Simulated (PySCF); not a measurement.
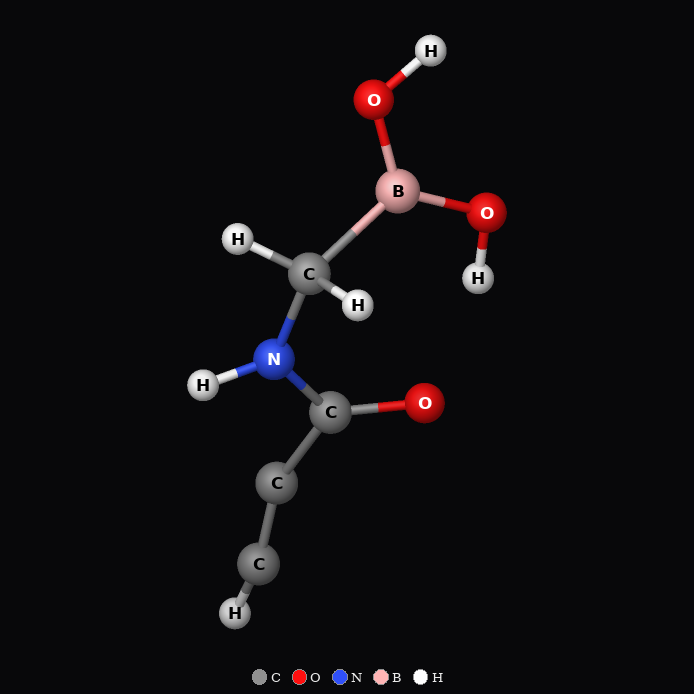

Geometry: a frame of a GFN2-xTB molecular-dynamics simulation, not a minimum. Level of theory: PBE0/pcSseg-1, gas phase (PySCF 2.14.0).

Computed properties:

The species is C4H6BNO3 (`C#CC(=O)NCB(O)O`).
- dipole moment: 3.04 D
- HOMO energy (Kohn–Sham orbital): −7.48 eV
- LUMO energy (Kohn–Sham orbital): −1.47 eV
- HOMO–LUMO gap: 6.01 eV

Timing: the PBE0/pcSseg-1 NMR shielding run behind this (15 atoms in its input) needed 75 s of wall time on one thread (processor not recorded).
